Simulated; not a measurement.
# InP: how the Seebeck coefficient falls with doping

InP in the hexagonal space group P6₃mc, a = 4.170 Å and c = 6.844 Å. Bands from the unnamed code (r²SCAN, 18 × 18 × 8 k-points) were interpolated to a fine mesh. The curves assume rigid bands and one relaxation time τ for all carriers. The cell was relaxed with the same functional.

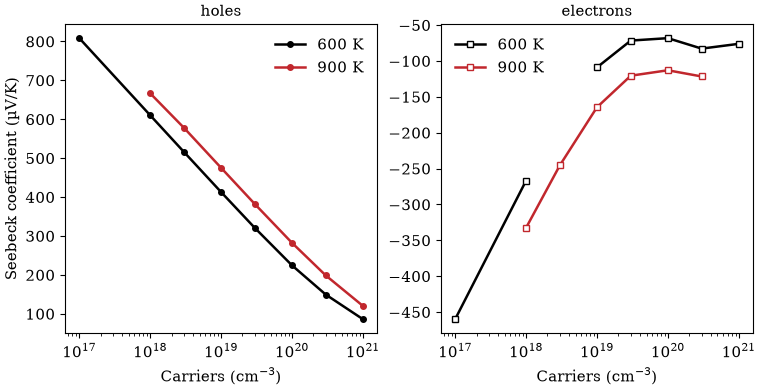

At 600 K and 10²⁰ carriers per cm³, S is 225 µV/K for holes and −68 µV/K for electrons. The density-of-states masses at 300 K, all valleys counted, are 1.2 m_e for holes and 0.080 m_e for electrons; the heavier side has the larger |S|. Between 10¹⁸ and 10¹⁹ cm⁻³ |S| of holes falls by 197 µV/K, close to (k_B/e) ln 10 = 198 µV/K, the step per tenfold doping when carriers are few enough for Boltzmann statistics. From 10²⁰ to 10²¹ cm⁻³ |S| of holes falls by only 138 µV/K; at the heavier doping the Fermi level lies 0.27 eV inside the band. Heating from 600 to 900 K raises |S| at every doping shown. Points that the mesh of k-points doesn't resolve are missing. Points at which carriers of both signs conduct are left out, since they hang on the gap, which r²SCAN underestimates as a rule. The bands have no spin–orbit coupling, which in a crystal with In shifts and splits the band edges somewhat. InP usually takes another structure.

Values given without a source come from calculations.

Wall times in the study that this comes from, which may hold more runs than are used here (unnamed code, r2SCAN, InP, 4 atoms, k-mesh 6×6×4, cutoff 500 eV), all on 4 threads of Intel Xeon at 2.50GHz (Skylake/Cascade Lake), shared host:

| run | dense mesh | runs | wall time |
| --- | --- | --- | --- |
| SCF | – | 1 | 6.5 s |
| cell relaxation | – | 2 | 22 to 25 s each |
| SCF, dense-mesh levels and bands, from a saved state | 18×18×8 | 1 | 35 s |
| SCF and states at listed k-points, from a saved state | – | 2 | 8.5 to 26 s each |

Each time is that of one step. Some steps read the files of earlier runs, which need not all be listed here.
